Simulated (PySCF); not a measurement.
Input

```
{"job": {"kind": "uv", "xc": "CAM-B3LYP", "basis": "def2-SVPD", "nstates": 8, "ntriplets": 3}, "charge": 0, "multiplicity": 1}
C     -2.057443     0.947233     0.584098
C     -1.735102    -0.132425    -0.441451
C     -0.722271    -1.141156     0.094288
O      0.532131    -0.517699     0.388322
C      1.401648    -0.354831    -0.609108
O      1.198433    -0.701501    -1.746715
Si     3.000778     0.475258     0.053985
F      3.913197    -0.714042     0.640168
H     -1.151233     1.470411     0.880953
H     -2.754235     1.669797     0.166748
H     -2.505997     0.506513     1.471815
H     -2.641651    -0.675268    -0.713259
H     -1.328704     0.321056    -1.347538
H     -0.554160    -1.933903    -0.641710
H     -1.058239    -1.572057     1.039500
H      3.770058     1.055573    -1.030673
H      2.685792     1.309069     1.200666
```

Launched as:

```sh
OMP_NUM_THREADS=1 python probes_run.py task.json out
```

Geometry: GFN2-xTB.

Level of theory: PySCF 2.14.0, CAM-B3LYP/def2-SVPD, SCF density, gas phase.

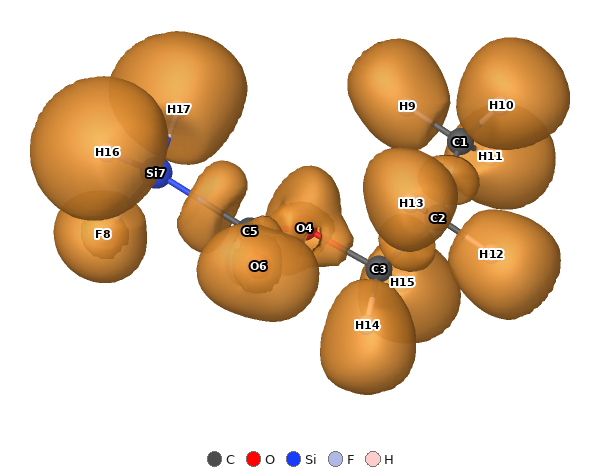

C₄H₉FO₂Si (SMILES CCCOC(=O)[SiH2]F). Isosurface of the electron localisation function at 0.75 (orange), seen at a tilt. Only the valence region is drawn (cores and ρ < 0.01 e/Å³ removed).

Describe the localisation domains.

Answer. At this value the surface marks out two regions between bonded C–C atoms (shared pairs), one region between bonded C–Si atoms (shared pairs), nine regions around hydrogen nuclei, two regions on O in which the atom's valence shell and bonds are merged and one region wrapped around F (its lone pairs, merged into a ring or cap).

Values along some short contacts:
C–O (1.21 Å): the ELF peaks at about 0.90 between the atoms; a multiple bond. C–C (1.52 Å): the ELF peaks at about 0.95 between the atoms (localised, covalent bonding).

The TDDFT CAM-B3LYP/def2-SVPD run behind this (17 atoms in its input) took 3.7 min of wall time on one thread of Intel Xeon at 2.5 GHz, with a peak memory of 1.1 GiB. The host was shared, so the time is rough.
